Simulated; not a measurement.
# Mg on Rh(100): the work function

The potential energy of an electron, averaged over planes parallel to the surface, for a clean slab of Rh(100) and one with Mg on its upper face (PBE). Zero is each slab's Fermi level.

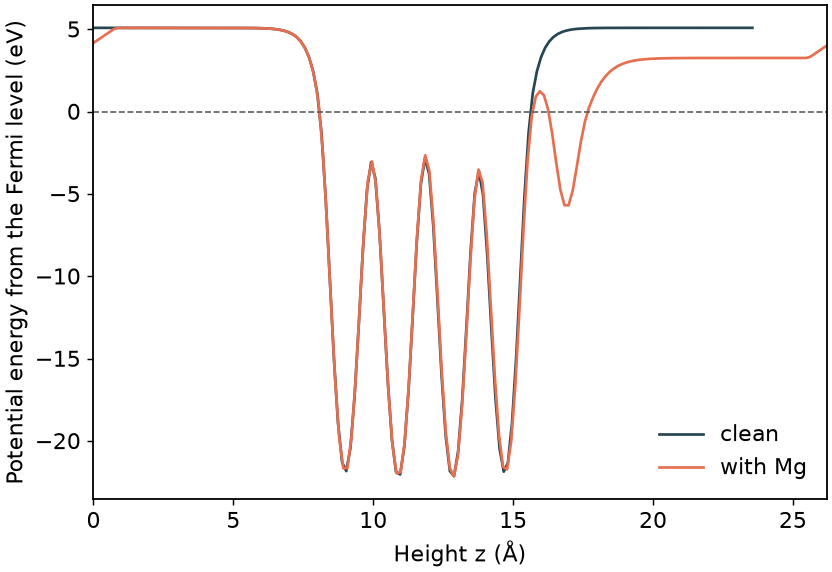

There is one Mg atom to 14.4 Å² of surface. Mg lowers the work function of the covered face from 5.08 to 3.25 eV; the bare lower face of the same slab stays at 5.08 eV. A drop means that the layer carries a dipole with its positive end outwards, of 0.15 e Å for each adsorbate. The slopes at the cell's edges are the counter-step of the dipole correction.

Unless a measurement is named, the values are calculated.

Wall times of the underlying runs (PBE, cutoff 420 eV), all on 4 threads of Arm Neoverse V2, shared host:

| run | formula | atoms | k-mesh | wall time |
| --- | --- | --- | --- | --- |
| relaxation of atoms | Rh | 4 | 11×11×1 | 9.2 s |
| relaxation of atoms and DOS | MgRh8 | 18 | 6×6×1 | 5.4 min |
